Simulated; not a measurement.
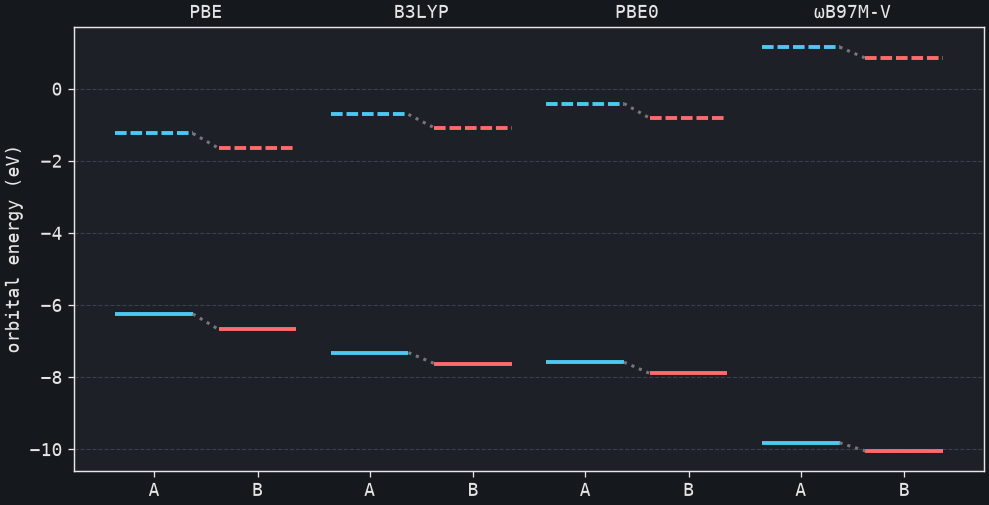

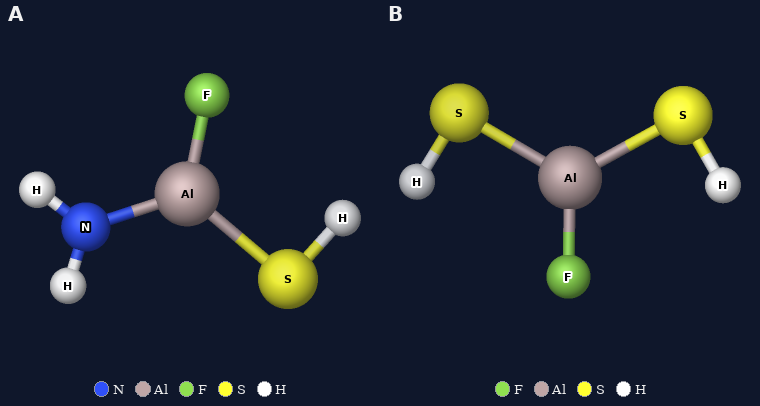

One change: A, AlNH₃SF (SMILES [NH2][Al]([F])[SH]), becomes B, AlH₂S₂F (SMILES [F][Al]([SH])[SH]). NH₂ on Al is replaced by SH. HOMO (solid) and LUMO (dashed) computed in def2-TZVPP at PBE0-D4/def2-TZVP geometries, both minima by their frequencies, gas phase. Empty levels above zero depend strongly on the basis.

What does the change do to HOMO and LUMO?

Answer. PBE: the HOMO falls by 0.43 eV, the LUMO falls by 0.41 eV, and the separation goes from 5.01 to 5.03 eV. B3LYP: the HOMO falls by 0.30 eV, the LUMO falls by 0.37 eV, and the separation goes from 6.61 to 6.54 eV. PBE0: the HOMO falls by 0.31 eV, the LUMO falls by 0.41 eV, and the separation goes from 7.17 to 7.08 eV. ωB97M-V: the HOMO falls by 0.23 eV, the LUMO falls by 0.31 eV, and the separation goes from 10.98 to 10.89 eV.

Do the functionals agree on the effect?

Answer. They agree on the direction for both levels; the HOMO shift lies between −0.43 and −0.23 eV and the LUMO shift between −0.41 and −0.31 eV, while the separations themselves differ by up to 6.0 eV between functionals.
